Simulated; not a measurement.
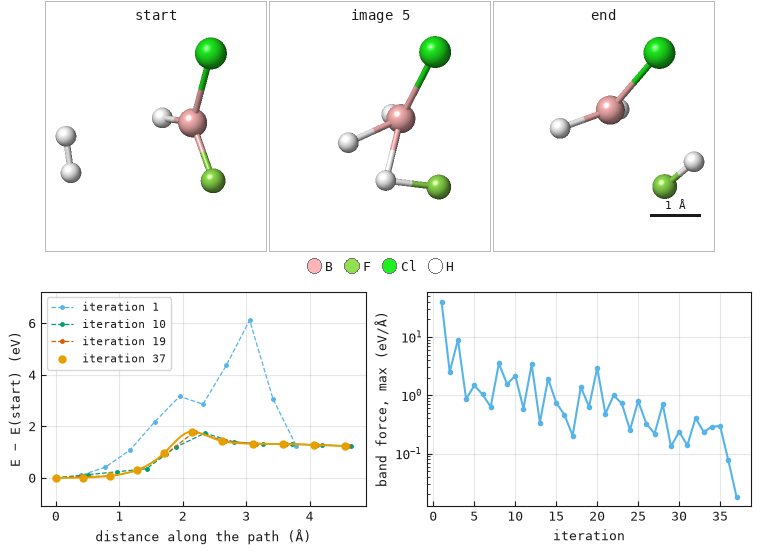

NEB run on BH₃ClF, made up at the start of BHClF and H₂. Images are numbered from 0 (start) to 10 (end). The plot follows the band through its iterations. A ball-and-stick model, seen at a tilt.

These are results of RKS PBE0-D4/def2-SVP, not measurements. Settings: 9 movable images; climbing image; force threshold 0.03 eV/Å; iteration limit 55; starting path through a guess of the saddle point.

How did the profile develop, and is the result final?

Answer. The result is final at these settings. The band converged in 37 iterations. The largest component of the band force went from 41 to 0.018 eV/Å. The climbing image converged on the top of the path. Its vibrational analysis gives one imaginary mode (1125i cm⁻¹), as a transition state must have. The first iteration put the highest image at 6.12 eV. Forward barrier 1.79 eV, backward barrier 0.56 eV, with image 5 at the top; the reaction energy is +1.24 eV.

Limits of the set-up: the start holds two separate molecules, 3.0 Å apart at their closest, whose relative position is a soft coordinate.

Cost: 17 min on 1 thread of Intel(R) Xeon(R) Processor @ 2.50GHz (Skylake/Cascade Lake) (shared host), peak memory 0.12 GiB.
